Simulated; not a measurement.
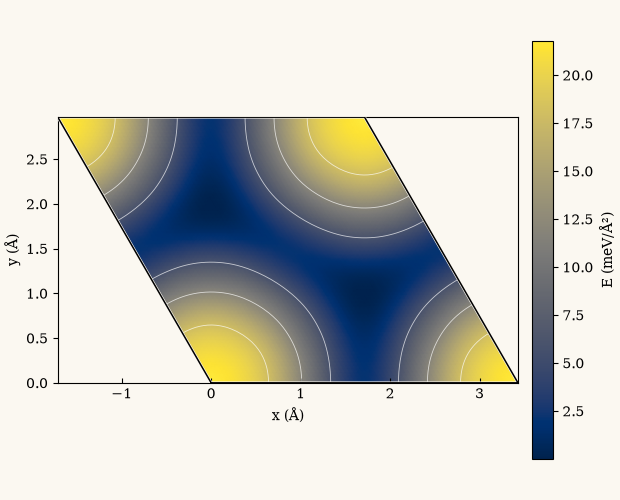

A bilayer of two PtS₂ sheets of the 1H type (6 atoms in the cell). 
- The upper layer of a bilayer is slid over the lower one; relaxed at each slide: the heights of all atoms; the origin of the map has S6 above S2.
- Places are given modulo a cell vector. The map is drawn in real space over the plane of the slide.
- Grid: 6 × 6 points; 7 points were computed and 29 follow by symmetry.
- Energies are in meV/Å², from the lowest grid point.
- Method: DFT PBE+D3(BJ), scalar-relativistic, plane waves, PAW. Settings: cutoff 420 eV, k-mesh 12×12×1, gaussian smearing 0.1 eV, no spin polarisation.

In the figure: a smooth colour map with a few white contour lines, the outline of one cell of the plane. Between grid points the surface is interpolated.

The lowest grid point is at (2/6, 4/6) of the cell vectors; the map holds 2 wells of about this depth. The highest grid point, (0/6, 0/6) of the cell vectors, lies 21.8 meV/Å² above the lowest. On the interpolated surface the easiest way out of the lowest well to a well of about the same depth near (4/6, 2/6) of the cell vectors passes a barrier of about 2.1 meV/Å². Facing atoms of the upper layer at the lowest point: S above a hollow, the Pt behind them above S; at the highest: S above S, the Pt behind them above Pt. The relaxed distance between the facing planes is 2.19 Å at the lowest and 2.98 Å at the highest point.

The scan is repeated rigidly (the distance between the facing planes is held at 3.54 Å); all else is set up alike. At a held distance the lowest stacking need not be the one that binds best once the distance relaxes.

Q: What does this change do to the map?

A: The lowest place stays at (2/6, 4/6) of the cell vectors. The span from the lowest to the highest grid point shrinks from 21.8 to 0.7 meV/Å². The easiest pass out of the lowest well goes from about 2.1 to about 0.045 meV/Å² on the interpolated surfaces. In the new map: facing atoms of the upper layer at the lowest point: S above a hollow, the Pt behind them above S; at the highest: S above S, the Pt behind them above Pt.

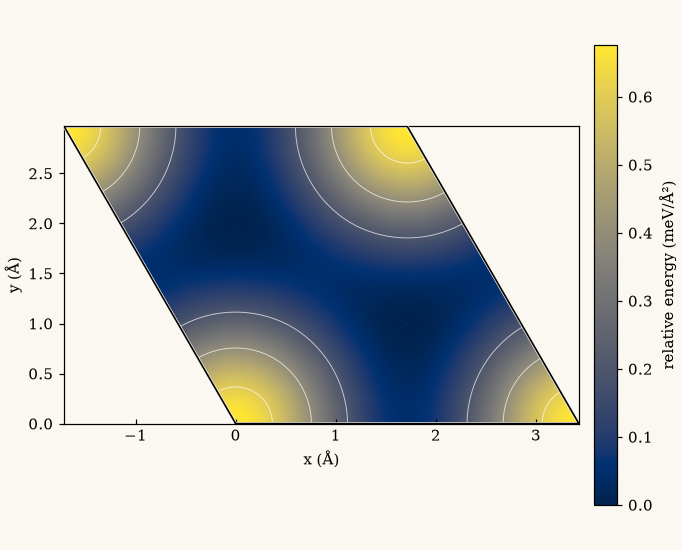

The map after the change, on a colour scale of its own. In the figure: a smooth colour map with a few white contour lines, the outline of one cell of the plane. Between grid points the surface is interpolated.

PAW datasets: the set soft_1.

Run times: of two timed runs behind this (inputs of 6 atoms), the shorter took 4.9 min of wall time and the longer 13 min, on one thread of AMD EPYC 7R43 (Zen 3) or Intel Xeon 6975P-C (Granite Rapids). Launch command: `dft run input.yaml --threads 1 --pin off --max-ram 3072MiB --backend cpu --events-out ev --progress --plain --runs-dir out`. The hosts were shared, and the program was a development build.
